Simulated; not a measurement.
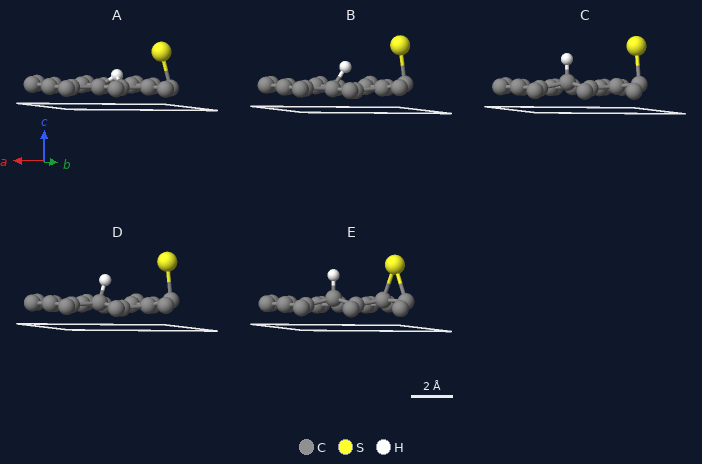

5 geometries from one relaxation of a slab of composition HC18S, in shuffled order. Style: ball-and-stick. Shown: the cell of the calculation, outlined in the plane, without the vacuum (origin shifted), from a free direction.

It is SH on graphene monolayer, set down by a guess. The run was meant to prepare an end point of a later path (dissociation) calculation, from a guessed geometry; whether the relaxed structure still is that end point isn't judged here.

Theory: DFT PBEsol, scalar-relativistic, plane waves, PAW. Set-up: plane-wave cutoff 420 eV; k-point mesh 2 × 2 × 1; occupations gaussian; smearing width 0.02 eV; collinear spin; atoms relaxed in a fixed cell; force threshold 0.03 eV/Å; at most 60 steps.

Order the frames from highest to lowest energy.

A, B, D, C, E. They are steps 0, 3, 5, 10, 16, at +3.698 eV per cell of the calculation, +1.258 eV per cell of the calculation, +0.530 eV per cell of the calculation, +0.230 eV per cell of the calculation relative to the last. The energy falls by 3.698 eV per cell of the calculation in 15 accepted moves (16 points after the start). The largest force component goes from 4.3 to 0.014 eV/Å. The line search rejected the trial step at point 13 of the run, counted from 0. The H atom moves most relative to the structure's centre: 1.25 Å at 47° to the normal (+c side). Largest moves by element: H 1.25 Å, S 0.60 Å, C 0.28 Å. The lattice vectors keep their values. Near-neighbour distances that change, for instance: C–H 1.375 → 2.065 Å, C–H 1.375 → 2.042 Å, C–S 2.186 → 2.802 Å, C–S 2.186 → 1.918 Å. Among the angles between lasting bonds that change: C–C–H 149.5° → 102.9°, C–C–H 64.5° → 102.7°, C–C–H 64.5° → 102.1°. The program noted that the starting moments weren't kept. The run took 67 s on 2 threads of AMD EPYC 9R45 96-Core Processor (Zen 5), with other jobs on the host, peak memory 1.1 GiB.

Limits of the set-up: the periodic images lie only 7.4 Å apart, so the values are limited by the cell's size.
